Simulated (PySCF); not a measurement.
**C$_{5}$H$_{3}$NS (SMILES N#Cc1ccsc1): density, localisation and related maps**

Input file:

```
{"job": {"kind": "uv", "xc": "PBE0", "basis": "def2-SVPD", "nstates": 6, "ntriplets": 2}, "charge": 0, "multiplicity": 1}
N     -3.104859    -0.491477     0.071444
C     -1.986996    -0.239201     0.036586
C     -0.611826     0.053847    -0.004872
C      0.410517    -0.931745     0.107087
C      1.648118    -0.388939     0.036147
S      1.605396     1.321083    -0.167002
C     -0.104406     1.316501    -0.158103
H      0.208745    -1.980075     0.231941
H      2.594741    -0.888231     0.090046
H     -0.650549     2.232891    -0.265802
```

Launched as:

```sh
OMP_NUM_THREADS=1 python probes_run.py task.json out
```

Geometry: GFN2-xTB.

All numbers below come from PBE0/def2-SVPD, SCF density, gas phase (PySCF 2.14.0).

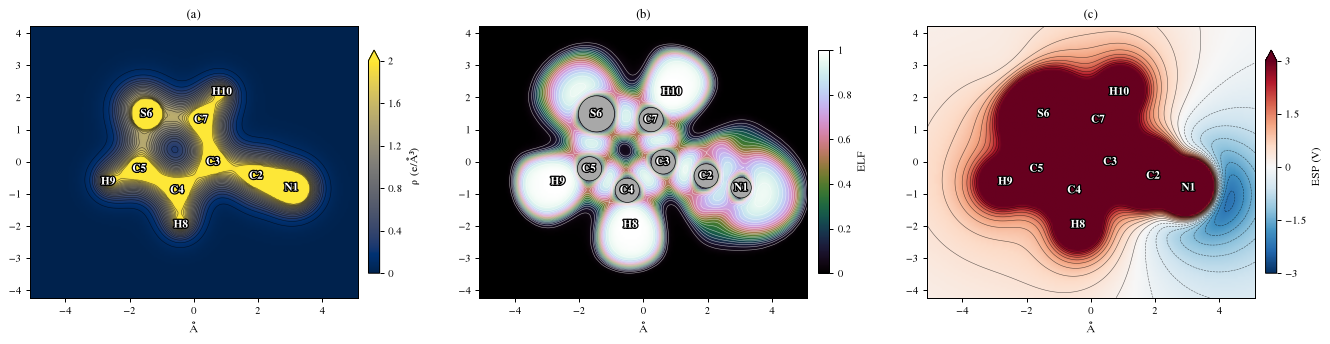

Figure 1. (a) total electron density; (b) electron localisation function; (c) electrostatic potential on the molecular plane. Grey discs cover the atomic cores in the ELF map.

Q: Describe what can be read from this map.

A:
- The plane passes through N, C, S and H nuclei.
- C–N (1.15 Å): ρ is about 3.5 e/Å³ halfway; the ELF peaks at about 0.90 between the atoms (a multiple bond).
- C–C (1.35 Å): ρ is about 2.2 e/Å³ halfway; the ELF peaks at about 0.95 between the atoms, as expected for localised, covalent bonding.
- C–S (1.71 Å): ρ is about 1.5 e/Å³ halfway; the ELF peaks at about 0.90 between the atoms; localised, covalent bonding.
- C–H (1.07 Å): ρ at the midpoint is about 2 e/Å³; the ELF climbs to about 1 towards the hydrogen, as it does in any bond to H (an ordinary covalent bond to hydrogen).
- C–C (1.41 Å): the density is about 2 e/Å³ at the midpoint; the ELF peaks at about 0.95 between the atoms (localised, covalent bonding).
- The ELF also peaks beside N1 and S6, away from the bonds: lone-pair regions.
- In this plane, outside the dense part of the molecule, the potential is most negative (−2.2 V) near N1.

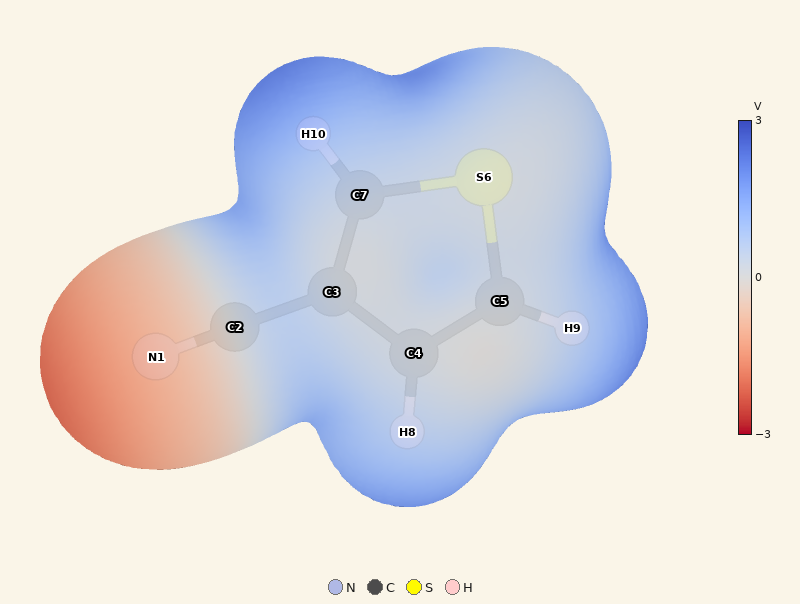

Figure 2. The electrostatic potential painted on the density surface at 0.004 e/bohr³, seen at a tilt; red is negative and blue positive.

Q: Which sites attract a positive test charge, and which a negative one?

A: A positive charge is drawn to the negative regions and a negative charge to the positive ones. The most negative region (about −2.0 V, or −46 kcal/mol for a unit charge) lies over N1, the most positive (about +2.1 V, or +48 kcal/mol for a unit charge) over H9 and H10. N1 is a likely acceptor of a hydrogen bond.

Q: What dipole moment does the calculation give?

A: Its dipole moment is 4.24 D.

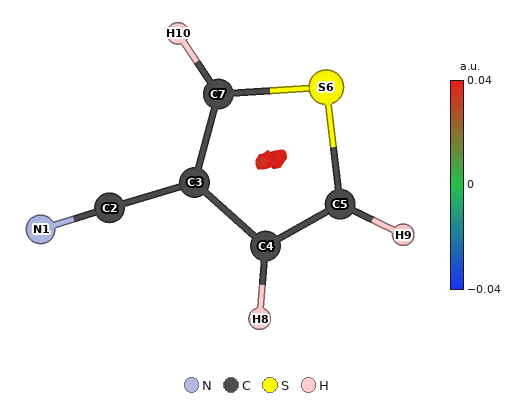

Figure 3. Non-covalent interaction (NCI) plot: the surface where the reduced density gradient is 0.4, for densities under 0.05 a.u., coloured by sign(λ₂)ρ; seen at a tilt.

Q: What holds or crowds the atoms apart from the covalent bonds?

A: Inside the ring or cage of C3, C4, C5, S6 and C7: steric crowding (red).

Time and hardware: the TDDFT PBE0/def2-SVPD run behind this (10 atoms in its input) took 62 s on one thread (processor not recorded).
